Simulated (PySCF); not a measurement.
# Two runs on NH3

System: NH3, SMILES N.
Method of run A: TDDFT PBE0/6-31G*, vertical, gas phase, core orbitals frozen in the response (PySCF 2.14.0).

The geometry comes from this level: PBE0-D3(BJ)/def2-SVP. Text and figures count atoms from 1; the logs count them from 0 in places.

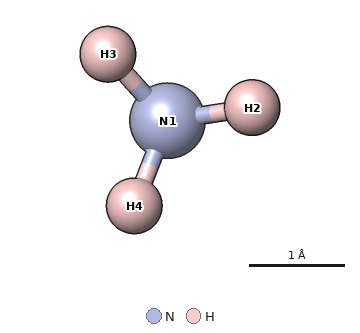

Fig. 1: The input geometry (ball-and-stick view, seen on its broad side; atoms are numbered from 1 in the order of the input). Bond lengths as drawn: H–N 1.02 Å.

### Input, run A
```
{"job": {"kind": "uv", "xc": "PBE0", "basis": "6-31G*"}, "charge": 0, "multiplicity": 1}
N     -0.070959     0.016208     0.279620
H     -0.784367    -0.395861    -0.321617
H      0.198734     0.885366    -0.180752
H      0.739872    -0.596143     0.192299
```

The first line tells a small driver script what to run in PySCF; the rest is the geometry in Å.

Launched with:
```bash
OMP_NUM_THREADS=1 python <driver script> task.json out
```

Hardware: 1 CPU thread, shared host.

### Output (run A)
```
coarse grid: 2928 points
cycle   1  E = -56.4562819095  dE = -8.988e-02  |g| = 3.744e-01  |ddm| = 1.439e+00
cycle   2  E = -56.4440294441  dE =  1.225e-02  |g| = 4.440e-01  |ddm| = 5.828e-01
cycle   3  E = -56.4871350072  dE = -4.311e-02  |g| = 2.007e-02  |ddm| = 3.248e-01
cycle   4  E = -56.4872198809  dE = -8.487e-05  |g| = 1.062e-03  |ddm| = 1.566e-02
cycle   5  E = -56.4872201287  dE = -2.478e-07  |g| = 1.873e-04  |ddm| = 1.200e-03
final grid: 27112 points
cycle   6  E = -56.4761600614  dE = -3.974e-06  |g| = 5.525e-03  |ddm| = 7.513e-03
cycle   7  E = -56.4761563563  dE =  3.705e-06  |g| = 7.011e-03  |ddm| = 9.032e-03
cycle   8  E = -56.4761668379  dE = -1.048e-05  |g| = 8.309e-05  |ddm| = 4.735e-03
cycle   9  E = -56.4761668398  dE = -1.892e-09  |g| = 1.816e-05  |ddm| = 1.066e-04
cycle  10  E = -56.4761668399  dE = -1.117e-10  |g| = 1.189e-06  |ddm| = 3.942e-05
converged SCF energy = -56.4761668399

Static polarisability (au): isotropic 8.218, principal 5.791 9.431 9.433

Singlet excitations
state   eV       nm        f      main configurations
  1   7.9298    156.4   0.04108   H->L 1.00
  2  10.2112    121.4   0.04333   H->L+1 0.99
  3  10.2114    121.4   0.04331   H->L+2 0.99
  4  13.4439     92.2   0.23822   H-1->L 0.99
  5  13.4451     92.2   0.23841   H-2->L 0.99
  6  15.2543     81.3   0.00000   H-1->L+1 0.50, H-2->L+2 0.50
  7  15.8865     78.0   0.34409   H-1->L+2 0.47, H-2->L+1 0.47
  8  15.8867     78.0   0.34407   H-2->L+2 0.47, H-1->L+1 0.47
  9  17.3458     71.5   0.23918   H-2->L+1 0.46, H-1->L+2 0.46
 10  23.7705     52.2   0.10080   H->L+3 0.98

Triplet excitations (Tamm-Dancoff, eV): 7.2610 9.2291 9.2295 12.2031
```

For run B the input was changed thus:
```diff
-"basis": "6-31G*"
+"basis": "aug-cc-pVTZ"
```

Predict how the results change.

The total energy of run B is 24.7 kcal/mol lower, which measures the change of settings and not a stability. The HOMO goes from −7.23 to −7.83 eV. The LUMO goes from 2.62 to −0.23 eV. The dipole moment goes from 1.97 to 1.59 D. The lowest excitation goes from 7.93 to 6.26 eV. The strongest computed line goes from 15.89 to 6.26 eV (the strongest in each run, whichever transition that is). Diffuse functions give room to the loosely bound empty orbitals, which lowers the LUMO. The number of SCF iterations is the same. The basis functions go from 20 to 115.

### Output (run B)
```
coarse grid: 2928 points
cycle   1  E = -56.4886140383  dE = -1.040e-01  |g| = 3.636e-01  |ddm| = 3.514e+00
cycle   2  E = -56.4618278672  dE =  2.679e-02  |g| = 5.159e-01  |ddm| = 1.027e+00
cycle   3  E = -56.5185199253  dE = -5.669e-02  |g| = 1.622e-02  |ddm| = 6.139e-01
cycle   4  E = -56.5185694663  dE = -4.954e-05  |g| = 3.515e-03  |ddm| = 2.352e-02
cycle   5  E = -56.5185717970  dE = -2.331e-06  |g| = 2.982e-04  |ddm| = 3.603e-03
final grid: 27112 points
cycle   6  E = -56.5155490362  dE = -1.628e-05  |g| = 5.600e-03  |ddm| = 6.206e-02
cycle   7  E = -56.5155435063  dE =  5.530e-06  |g| = 7.694e-03  |ddm| = 1.637e-02
cycle   8  E = -56.5155552347  dE = -1.173e-05  |g| = 1.579e-04  |ddm| = 9.463e-03
cycle   9  E = -56.5155552402  dE = -5.511e-09  |g| = 3.550e-05  |ddm| = 2.371e-04
cycle  10  E = -56.5155552406  dE = -3.340e-10  |g| = 3.647e-06  |ddm| = 5.972e-05
converged SCF energy = -56.5155552406

Static polarisability (au): isotropic 14.332, principal 13.835 13.837 15.325

Singlet excitations
state   eV       nm        f      main configurations
  1   6.2580    198.1   0.07425   H->L 0.98
  2   7.5566    164.1   0.00328   H->L+1 0.97
  3   7.5568    164.1   0.00327   H->L+2 0.97
  4   8.8465    140.2   0.00114   H->L+3 0.98
  5   9.2879    133.5   0.01964   H->L+4 0.98
  6   9.8575    125.8   0.02082   H->L+5 0.76, H->L+8 0.18
  7   9.8578    125.8   0.02082   H->L+6 0.76, H->L+7 0.18
  8  10.0977    122.8   0.00915   H->L+7 0.76, H->L+6 0.20
  9  10.0979    122.8   0.00912   H->L+8 0.76, H->L+5 0.20
 10  11.0673    112.0   0.06309   H->L+9 0.94

Triplet excitations (Tamm-Dancoff, eV): 5.9279 7.4328 7.4330 8.1981
```

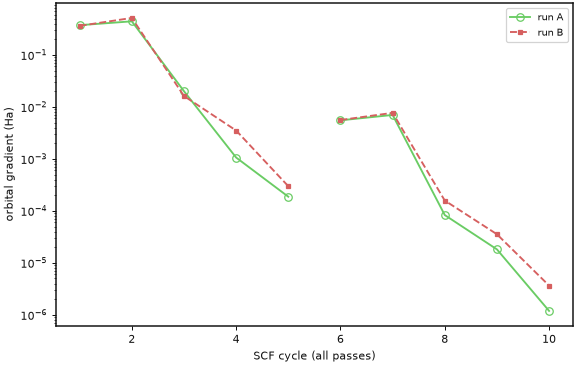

Fig. 2: Convergence of the two runs: orbital gradient against the SCF cycle. A break in a curve parts two SCF passes (coarse and final grid). Run A takes 10 cycles in all, and run B takes 10.

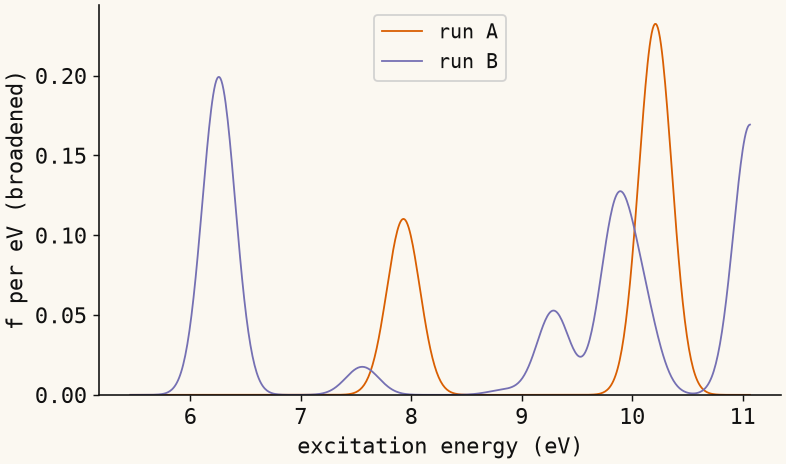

Fig. 3: Absorption of the two runs from their computed states, each broadened by a Gaussian of 0.35 eV full width; the range ends where the shorter list of states ends.

### The two runs side by side

| quantity | run A | run B |
| --- | --- | --- |
| outcome | converged | converged |
| total energy (hartree) | −56.476167 | −56.515555 |
| HOMO (eV) | −7.23 | −7.83 |
| LUMO (eV) | 2.62 | −0.23 |
| dipole moment (D) | 1.97 | 1.59 |
| lowest excitation (eV) | 7.93 | 6.26 |
| SCF iterations | 10 | 10 |
| strongest computed line (eV) | 15.89 | 6.26 |
| basis functions | 20 | 115 |

Wall times with 4 atoms in the input: TDDFT PBE0/6-31G*, 0.4 s; TDDFT PBE0/aug-cc-pVTZ, 1.4 s. They ran on one thread of Arm Neoverse V1. This isn't a like-for-like benchmark. The machines were shared, so the times are rough.
